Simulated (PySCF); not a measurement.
```xyz
10
charge 0, multiplicity 1
C     1.5191    0.1659    0.1429
C     0.1970    0.3144    0.1494
C    -0.7748   -0.7449   -0.2761
O    -1.8939   -0.9334    0.5858
H     2.1853    1.0173    0.5163
H     2.0572   -0.7718   -0.1281
H    -0.2191    1.2980    0.4867
H    -1.1781   -0.4885   -1.2365
H    -0.2169   -1.6871   -0.4729
H    -1.5621   -1.1210    1.4484
```

Geometry: a frame of a GFN2-xTB molecular-dynamics simulation, not a minimum.

Work out the structure from the coordinates.

Formula C₃H₆O. SMILES: `C=CCO`. It has no ring. Among its groups: alcohol, alkene. Coordination: 2 C trigonal planar; 1 C tetrahedral; 1 O bent.

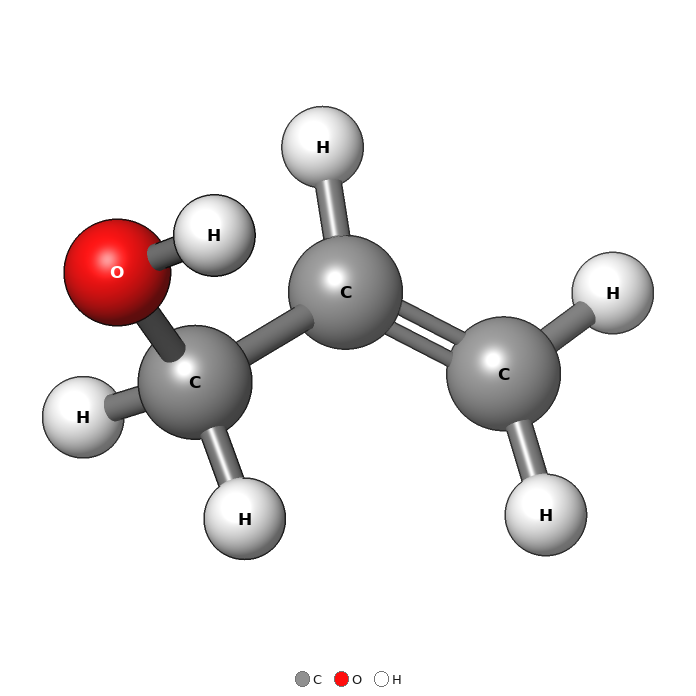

Run time: the TDDFT PBE0/def2-SVPD run behind this (10 atoms in its input) took 18 s (wall time) on one thread (processor not recorded).
